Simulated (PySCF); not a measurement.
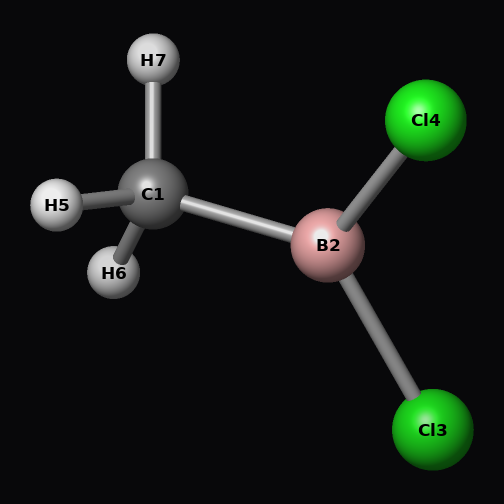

The atoms are numbered. The computed structure is the end point of a PBE0-D3(BJ)/def2-SVP optimisation. No frequency run is at hand to confirm it as a minimum.

Which atoms are bonded, and how long are the bonds?

```csv
bond,length (Å),order
C1–B2,1.557,single
C1–H5,1.104,single
C1–H6,1.098,single
C1–H7,1.102,single
B2–Cl3,1.753,single
B2–Cl4,1.757,single
```

Time and hardware: the PBE0-D3(BJ)/def2-SVP geometry optimisation behind this (7 atoms in its input) needed 9.5 s of wall time on one thread of Arm Neoverse V1, with a peak memory of 0.33 GiB. The host was shared with other jobs.
